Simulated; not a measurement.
# C2H6ClGaO: vertical energies of changing the electron count in Python

The task is vertical energies of changing the electron count, for C2H6ClGaO. SMILES: [CH3][Ga]([OH])[CH2]Cl.

All numbers are computed with an electronic-structure code, driven from Python. Level of theory: Hartree-Fock/6-31G*.

## Step 1: The system

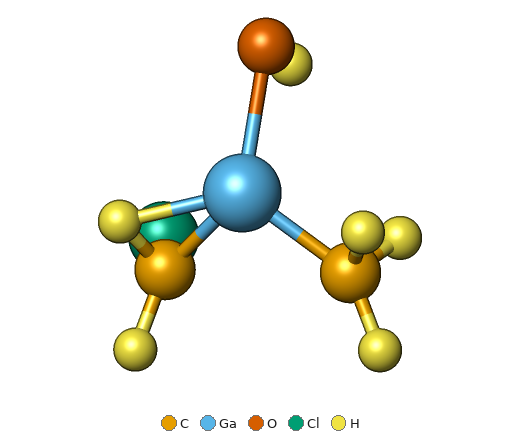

The structure that the script starts from, seen from a chosen angle (carbon amber, gallium blue, oxygen orange, chlorine teal, hydrogen yellow).

The script holds or builds the structure itself.

## Step 2: The script

ip_c2h6clgao.py

```python
'''Vertical ionisation energy of C2H6ClGaO.'''

import dft as az

config = {
    'basis_set': '6-31G*',
    'xc': 'hf',
}


def energy(molecule, charge=0, unpaired=0):
    calc = molecule.calculation().basis(gaussian=config['basis_set']).functional(config['xc']).accuracy('high')
    if charge:
        calc = calc.charge(charge)
    if unpaired:
        calc = calc.spin('collinear', total=unpaired)
    report = calc.run().report
    if report['published_state_doubts']:
        print('  doubts:', report['published_state_doubts'])
    return report['free_energy_ev']

GEOMETRY = '''
C    -1.13700    0.89990   -0.24840
Ga   -0.05250   -0.56640   -0.40430
O     1.05980   -0.71890   -2.09170
C     0.42320   -0.72440    1.26880
Cl    1.96130   -0.04590    1.54330
H    -1.64160    0.43540   -1.12570
H    -1.95570    1.42280    0.35100
H    -0.44620    1.73980   -0.63370
H     1.57960    0.08890   -1.69020
H     0.45780   -1.71500    0.78930
H    -0.18340   -0.87320    2.26230
'''

geometry = az.Crystal.molecule()
for line in GEOMETRY.strip().splitlines():
    symbol, *xyz = line.split()
    geometry = geometry.atom(symbol, [float(v) for v in xyz])

# delta-SCF style differences, no relaxation
parent = energy(geometry, 0, 0)
cation = energy(geometry, 1, 1)
print(f'E(N)   = {parent:.5f} eV')
print(f'E(N-1) = {cation:.5f} eV  (1 unpaired)')
print(f'vertical ionisation energy {cation - parent:.3f} eV')
```

## Step 3: Running it

On the command line:

```console
> python ip_c2h6clgao.py
```

Output:

```text
E(N)   = -69016.88696 eV
E(N-1) = -69009.74864 eV  (1 unpaired)
vertical ionisation energy 7.138 eV
```

It took 25 s on 1 thread of Arm Neoverse V1, shared host; peak memory 0.76 GiB.

## Step 4: What each run gave

The 2 runs, in the order started:

```csv
run,system,unpaired or total moment,energy (eV),<S²>,SCF cycles,CPU time (s)
1,C2H6ClGaO,not set,-69016.8870,0.00,15,6.6
2,"C2H6ClGaO, charge +1",1,-69009.7486,0.79,89,18
```

Totals carry meaning only in balanced differences at one level of theory.

## Step 5: Results

| quantity | value |
| --- | --- |
| vertical ionisation energy | 7.138 eV |
| runs compared | 2 |

What this shows: The ionisation energy is a difference of two total energies at the neutral geometry. At this unrelaxed geometry removing an electron costs 7.14 eV. Notes:
- The geometry is a force-field or estimated start, not a minimum of this method, and the basis set is short of its limit. All parts are taken at fixed geometry, without zero-point energy. At an unrelaxed start these energies can be a whole eV from those at the minimum, and a small affinity can change sign.
